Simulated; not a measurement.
# AlH6O2P: the cost of one run

Program: an electronic-structure code. Level of theory: RKS PBE0-D4/6-31G*. These are calculated values, not measurements.

### Step 1. The starting structure

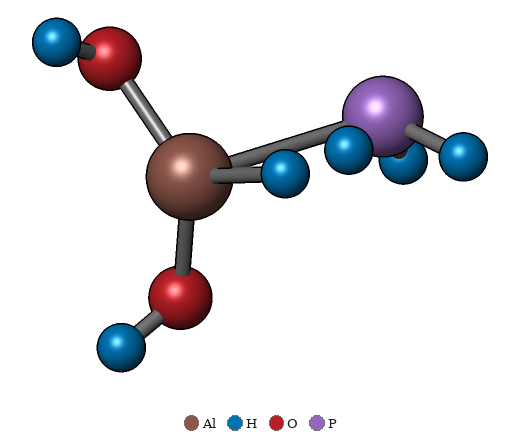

The starting structure, seen from a chosen angle (aluminium brown, hydrogen blue, oxygen red, phosphorus purple).

As a file:

```xyz
10

Al    0.0000    0.0000    0.0000
H     0.0000    0.0000    1.9100
O     1.5415    0.0000   -0.8900
H     1.8414   -0.9519   -1.0449
O    -1.5415    0.0000   -0.8900
H    -2.0512   -0.8467   -0.6815
P     0.1156    2.4456    0.8135
H     0.6761    2.4854    2.1176
H     0.9270    3.2022   -0.0729
H     0.0462    0.9762    1.9650
```

### Step 2. A restrained relaxation towards end A

Springs on the bonds that form and break draw the guess towards this end; the thresholds are loose.

input.yaml

```yaml
crystal:
  periodic: [false, false, false]
  atoms:
    - { symbol: Al, position_ang: [0.0, 0.0, 0.0] }
    - { symbol: H, position_ang: [0.0, 0.0, 1.91] }
    - { symbol: O, position_ang: [1.5415, 0.0, -0.89] }
    - { symbol: H, position_ang: [1.8414, -0.9519, -1.0449] }
    - { symbol: O, position_ang: [-1.5415, 0.0, -0.89] }
    - { symbol: H, position_ang: [-2.0512, -0.8467, -0.6815] }
    - { symbol: P, position_ang: [0.1156, 2.4456, 0.8135] }
    - { symbol: H, position_ang: [0.6761, 2.4854, 2.1176] }
    - { symbol: H, position_ang: [0.927, 3.2022, -0.0729] }
    - { symbol: H, position_ang: [0.0462, 0.9762, 1.965] }
basis:
  gaussian: { orbitals: "6-31G*" }
hamiltonian:
  xc: pbe0
  dispersion: d4
relax:
  f_tol: 0.15
  max_steps: 25
  restrain:
    - { distance: [0, 6], at: 3.48, k: 30.0 }
    - { distance: [9, 1], at: 1.86, k: 30.0 }
    - { distance: [0, 1], at: 1.56, k: 30.0 }
    - { distance: [9, 6], at: 1.42, k: 30.0 }
```

Started as:

```sh
$ dft run input.yaml --threads 1 --pin off --max-ram 2048MiB --backend cpu --events-out ev --progress --plain --runs-dir out
```

**Question.** How long does this run take on 1 thread of Arm Neoverse V1, shared host, and how much memory does it need?

About 67 s, with a peak of 0.16 GiB.
